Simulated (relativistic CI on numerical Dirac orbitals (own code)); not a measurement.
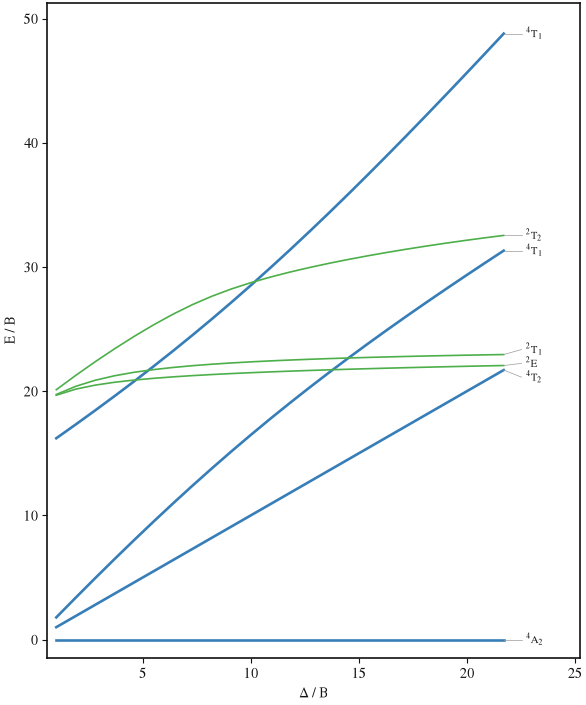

Term energies above the ground term against the cubic field splitting, with B = 1,040 cm⁻¹, C = 5,120 cm⁻¹. Parametric ligand-field model of a d shell (Racah B and C, crystal field, no spin-orbit coupling), computed by exact diagonalisation. Parity subscripts are left off.

### Which d count and geometry does this diagram belong to?

d⁷ in a tetrahedral field (d³ in an octahedral field gives the same diagram). The ground term is ⁴A₂ over the whole range. At Δ/B = 13.6 the lowest spin-allowed transitions from ⁴A₂ go to ⁴T₂ at 14,100 cm⁻¹ (707 nm), ⁴T₁ at 22,300 cm⁻¹ (448 nm) and ⁴T₁ at 35,700 cm⁻¹ (280 nm).
